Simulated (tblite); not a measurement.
## Run report: C2H3F3O, geometry relaxation

The run: geometry relaxation of C2H3F3O (2,2,2-trifluoroethanol). Method and program: GFN2-xTB geometry optimisation, gas phase (tblite 0.8.0).

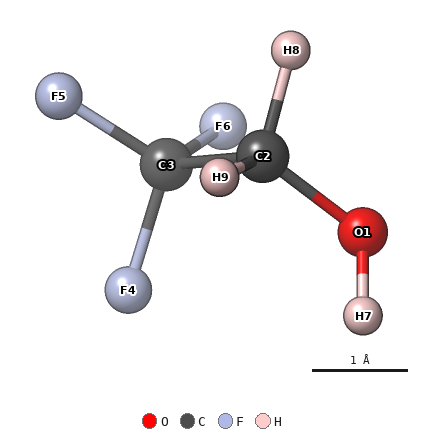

Figure 1. The input geometry (ball-and-stick view, seen at a tilt; atoms are numbered from 1 in the order of the input).

## Input
```
{"job": {"kind": "relax", "xc": "GFN2-xTB", "basis": "xTB"}, "charge": 0, "multiplicity": 1}
O     -1.433100    -0.471400    -0.006400
C     -0.468400     0.506300     0.147900
C      0.883300    -0.275700     0.054300
F      0.959100    -0.852600    -1.203100
F      1.949000     0.578800     0.149500
F      0.931100    -1.257800     1.003700
H     -1.851800    -0.434200    -0.919200
H     -0.435900     0.878700     1.239800
H     -0.506200     1.339800    -0.516800
```

The first line tells a small driver script what to run in tblite; the rest is the geometry in Å.

Command:
```bash
OMP_NUM_THREADS=1 python <driver script> task.json out
```

## Output
```
step      E/eV     max force
  0    -654.65104    2.775
  1    -654.85791    1.085
  2    -654.91008    0.647
  3    -654.93891    0.466
  4    -654.95249    0.413
  5    -654.96763    0.364
  6    -654.97779    0.289
  7    -654.98641    0.274
  8    -654.99316    0.237
  9    -654.99980    0.250
 10    -655.00521    0.223
 11    -655.00952    0.189
 12    -655.01336    0.183
 13    -655.01714    0.177
 14    -655.02001    0.131
 15    -655.02170    0.103
 16    -655.02296    0.123
 17    -655.02421    0.155
 18    -655.02573    0.167
 19    -655.02768    0.175
 20    -655.03140    0.262
 21    -655.03374    0.265
 22    -655.03784    0.234
 23    -655.03932    0.139
 24    -655.03971    0.122
 25    -655.04015    0.060
 26    -655.04039    0.041
 27    -655.04062    0.033
 28    -655.04068    0.020
 29    -655.04071    0.015
 30    -655.04074    0.014
 31    -655.04076    0.011
 32    -655.04078    0.013
 33    -655.04079    0.014
 34    -655.04080    0.014
 35    -655.04081    0.009
```

## Trajectory as extended XYZ (Å, eV, eV/Å), 12 of the 36 frames kept, from step=0 to step=35
```
9
Properties=species:S:1:pos:R:3:forces:R:3 step=0 energy=-654.65104
O    -1.4331   -0.4714   -0.0064   -1.4990   0.2820  -1.2950
C    -0.4684    0.5063    0.1479    1.2660  -0.9530   2.2780
C     0.8833   -0.2757    0.0543   -0.0560   0.2630  -0.8510
F     0.9591   -0.8526   -1.2031    0.2390   0.2950   1.4400
F     1.9490    0.5788    0.1495   -0.6740  -1.1330   0.1780
F     0.9311   -1.2578    1.0037    0.4000   1.2380  -1.2740
H    -1.8518   -0.4342   -0.9192    0.7560  -0.0790   1.3630
H    -0.4359    0.8787    1.2398   -0.4790  -0.3390  -1.3080
H    -0.5062    1.3398   -0.5168    0.0470   0.4260  -0.5310
9
Properties=species:S:1:pos:R:3:forces:R:3 step=3 energy=-654.93891
O    -1.4742   -0.4504   -0.0037   -0.3040   0.2820   0.2120
C    -0.4441    0.4843    0.1791   -0.3410   0.0280  -0.1440
C     0.8701   -0.2611    0.0307    0.0100   0.0510   0.0270
F     0.9716   -0.8487   -1.1597    0.0850  -0.1830  -0.3450
F     1.9340    0.5376    0.1597    0.2120   0.1090   0.0800
F     0.9581   -1.2147    0.9550    0.2460  -0.1460   0.0920
H    -1.8289   -0.4310   -0.9007    0.2060   0.0030   0.0270
H    -0.4618    0.8653    1.2048   -0.2180  -0.0460   0.0450
H    -0.4976    1.3307   -0.5154    0.1060  -0.0970   0.0060
9
Properties=species:S:1:pos:R:3:forces:R:3 step=6 energy=-654.97779
O    -1.5243   -0.4098    0.0249   -0.1820   0.1820  -0.1310
C    -0.4638    0.4786    0.1762    0.1900  -0.0210   0.1950
C     0.8716   -0.2597    0.0233    0.1250  -0.2240   0.0290
F     0.9845   -0.8604   -1.1739   -0.0120   0.1320   0.0270
F     1.9444    0.5348    0.1686   -0.1730   0.1200  -0.1270
F     0.9946   -1.2146    0.9452    0.0220  -0.1540   0.0600
H    -1.8005   -0.4328   -0.8981    0.0300  -0.1870  -0.0170
H    -0.4956    0.8566    1.2004    0.0050   0.0500   0.1020
H    -0.4837    1.3191   -0.5169   -0.0050   0.1010  -0.1360
9
Properties=species:S:1:pos:R:3:forces:R:3 step=10 energy=-655.00521
O    -1.5781   -0.3405    0.0289    0.0460   0.0030  -0.0190
C    -0.4591    0.4771    0.1903   -0.1460   0.0270  -0.0780
C     0.8749   -0.2829    0.0305   -0.1720   0.1320   0.0280
F     0.9907   -0.8502   -1.1797   -0.0850  -0.0590   0.0170
F     1.9193    0.5523    0.1533   -0.0500   0.0120   0.0510
F     1.0290   -1.2442    0.9431    0.0080   0.0220  -0.0960
H    -1.7733   -0.4730   -0.9063    0.0920  -0.1100  -0.0030
H    -0.5108    0.8598    1.2146    0.1410   0.0180  -0.0410
H    -0.4656    1.3137   -0.5251    0.1660  -0.0450   0.1420
9
Properties=species:S:1:pos:R:3:forces:R:3 step=13 energy=-655.01714
O    -1.5981   -0.3095    0.0224   -0.0820  -0.1010   0.0010
C    -0.4673    0.4783    0.1941    0.0110  -0.0210   0.0460
C     0.8569   -0.2821    0.0356    0.0940  -0.0630  -0.0940
F     0.9776   -0.8487   -1.1753   -0.1290  -0.0340  -0.0970
F     1.8933    0.5634    0.1513    0.0110   0.0470   0.0820
F     1.0417   -1.2545    0.9289   -0.0790   0.0500   0.0470
H    -1.7476   -0.5122   -0.9107    0.1260  -0.0380   0.0540
H    -0.4952    0.8655    1.2165   -0.0090  -0.0020   0.0060
H    -0.4342    1.3117   -0.5132    0.0580   0.1610  -0.0470
9
Properties=species:S:1:pos:R:3:forces:R:3 step=16 energy=-655.02296
O    -1.6055   -0.3062    0.0208    0.0850   0.0760   0.0460
C    -0.4705    0.4797    0.1951    0.0590   0.0390  -0.0160
C     0.8524   -0.2838    0.0304   -0.0310   0.0120   0.0060
F     0.9574   -0.8513   -1.1822   -0.0120   0.0320  -0.0070
F     1.8823    0.5705    0.1578    0.0120  -0.0730  -0.0480
F     1.0367   -1.2533    0.9266   -0.0450   0.0070   0.0120
H    -1.7236   -0.5349   -0.9090    0.0740  -0.0580  -0.0160
H    -0.4869    0.8674    1.2177   -0.0700  -0.0350   0.0060
H    -0.4152    1.3239   -0.5075   -0.0720   0.0010   0.0170
9
Properties=species:S:1:pos:R:3:forces:R:3 step=19 energy=-655.02768
O    -1.5976   -0.2971    0.0207   -0.0100   0.0180  -0.0360
C    -0.4631    0.4877    0.1952   -0.1220   0.0600  -0.0010
C     0.8476   -0.2848    0.0256   -0.0520   0.0980   0.0640
F     0.9377   -0.8483   -1.1905    0.0440  -0.0020   0.0650
F     1.8789    0.5639    0.1554    0.1340  -0.0710  -0.0880
F     1.0216   -1.2502    0.9285   -0.0150  -0.0410  -0.0700
H    -1.6908   -0.5603   -0.9035    0.0570  -0.0480   0.0010
H    -0.4928    0.8632    1.2206    0.0050   0.0160   0.0310
H    -0.4143    1.3379   -0.5024   -0.0400  -0.0290   0.0340
9
Properties=species:S:1:pos:R:3:forces:R:3 step=22 energy=-655.03784
O    -1.5944   -0.2706    0.0087   -0.1260  -0.1240  -0.1540
C    -0.4673    0.5144    0.2016    0.0160  -0.0580   0.0920
C     0.8311   -0.2719    0.0245    0.1200  -0.0410  -0.0440
F     0.9002   -0.8404   -1.1932   -0.0450  -0.0030   0.0080
F     1.8951    0.5357    0.1320    0.0570   0.0060   0.0140
F     0.9876   -1.2519    0.9159   -0.0180   0.0040  -0.0030
H    -1.6018   -0.6315   -0.8892   -0.0040   0.0090   0.0610
H    -0.5063    0.8607    1.2354    0.0190   0.1140   0.0380
H    -0.4170    1.3675   -0.4862   -0.0190   0.0920  -0.0120
9
Properties=species:S:1:pos:R:3:forces:R:3 step=25 energy=-655.04015
O    -1.5949   -0.2718    0.0016    0.0170   0.0120  -0.0140
C    -0.4685    0.5193    0.2054    0.0110  -0.0130   0.0010
C     0.8314   -0.2690    0.0227   -0.0070  -0.0090   0.0000
F     0.8868   -0.8390   -1.1942   -0.0150   0.0000  -0.0180
F     1.9035    0.5280    0.1270    0.0070  -0.0180   0.0140
F     0.9756   -1.2517    0.9133    0.0310   0.0000   0.0090
H    -1.5799   -0.6501   -0.8869   -0.0050  -0.0060  -0.0160
H    -0.5070    0.8667    1.2409   -0.0090   0.0520  -0.0230
H    -0.4198    1.3795   -0.4803   -0.0300  -0.0170   0.0490
9
Properties=species:S:1:pos:R:3:forces:R:3 step=29 energy=-655.04071
O    -1.5940   -0.2717   -0.0009    0.0040  -0.0120   0.0020
C    -0.4681    0.5190    0.2067   -0.0010   0.0040   0.0000
C     0.8317   -0.2696    0.0228   -0.0020  -0.0030   0.0060
F     0.8831   -0.8384   -1.1954   -0.0100   0.0040   0.0070
F     1.9066    0.5236    0.1271   -0.0050  -0.0010  -0.0020
F     0.9778   -1.2521    0.9134    0.0110  -0.0090  -0.0030
H    -1.5766   -0.6532   -0.8885    0.0050   0.0090   0.0010
H    -0.5091    0.8739    1.2394   -0.0070   0.0010   0.0010
H    -0.4243    1.3806   -0.4749    0.0050   0.0080  -0.0120
9
Properties=species:S:1:pos:R:3:forces:R:3 step=32 energy=-655.04078
O    -1.5930   -0.2731   -0.0004    0.0020  -0.0010  -0.0050
C    -0.4683    0.5195    0.2067    0.0050  -0.0040   0.0070
C     0.8314   -0.2699    0.0237    0.0030   0.0010  -0.0010
F     0.8811   -0.8380   -1.1949   -0.0070   0.0000   0.0000
F     1.9065    0.5228    0.1270    0.0020   0.0060  -0.0010
F     0.9797   -1.2533    0.9131   -0.0040   0.0010  -0.0020
H    -1.5755   -0.6523   -0.8890    0.0010   0.0040   0.0000
H    -0.5105    0.8750    1.2390   -0.0050   0.0030   0.0050
H    -0.4243    1.3813   -0.4756    0.0030  -0.0120  -0.0030
9
Properties=species:S:1:pos:R:3:forces:R:3 step=35 energy=-655.04081
O    -1.5924   -0.2740   -0.0001    0.0000   0.0030   0.0050
C    -0.4680    0.5189    0.2075   -0.0040   0.0000   0.0000
C     0.8319   -0.2701    0.0244   -0.0020   0.0030   0.0010
F     0.8800   -0.8380   -1.1944    0.0000   0.0010  -0.0030
F     1.9063    0.5238    0.1270    0.0010  -0.0020  -0.0030
F     0.9812   -1.2540    0.9129   -0.0010   0.0040   0.0020
H    -1.5764   -0.6498   -0.8900    0.0020  -0.0010  -0.0070
H    -0.5117    0.8759    1.2392    0.0000   0.0000   0.0000
H    -0.4236    1.3792   -0.4768    0.0030  -0.0070   0.0040
```

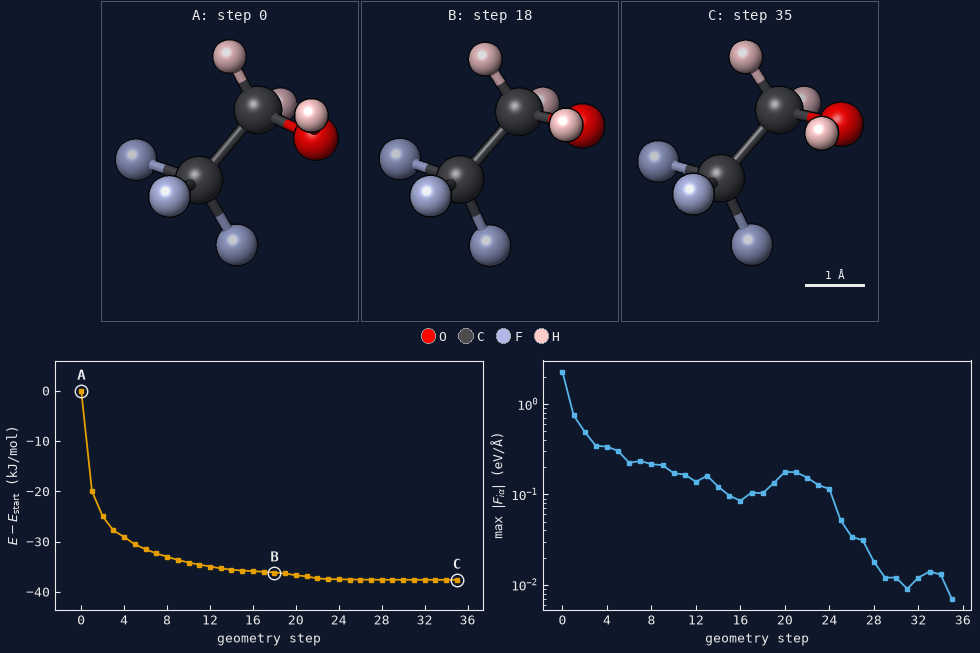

Figure 2. Frames of the relaxation (ball-and-stick view, seen at a tilt) above the curves, on which the letters mark them (steps are counted from 0).

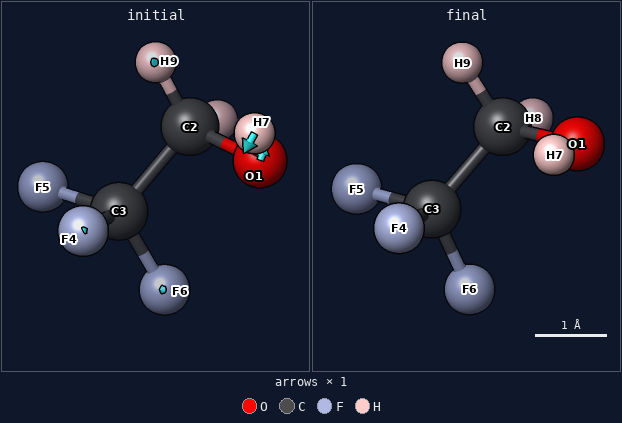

Figure 3. Before (left) and after (right) the relaxation, at one scale (ball-and-stick view, seen at a tilt). The teal arrows give the displacements, at true length. The largest move after the best rigid fit is that of H7, 0.35 Å. By element the largest moves are H 0.35 Å, O 0.25 Å, F 0.10 Å, C 0.06 Å. Among the contacts that change: C2–H8 1.154 → 1.093 Å, C3–F4 1.386 → 1.345 Å, O1–H7 1.005 → 0.966 Å, C2–H9 1.067 → 1.100 Å. Among the angles that change: O1–C2–C3 104.1° → 112.0°, C3–C2–H8 101.2° → 108.4°, C3–C2–H9 112.6° → 107.1°. The energy falls by 37.6 kJ/mol in 35 geometry steps. Largest force component: 2.3 eV/Å at the start, 0.007 eV/Å at the end. (Atoms are counted from 1 in the order of the input.)

## Summary

```csv
quantity,value
outcome,converged
total energy,−655.0408 eV
hardware,"1 CPU thread, shared host"
peak memory,0.19 GiB
```

The GFN2-xTB geometry optimisation behind this (9 atoms in its input) needed 0.12 s of wall time on one thread of Arm Neoverse V1. The machine was shared, so the time is rough.
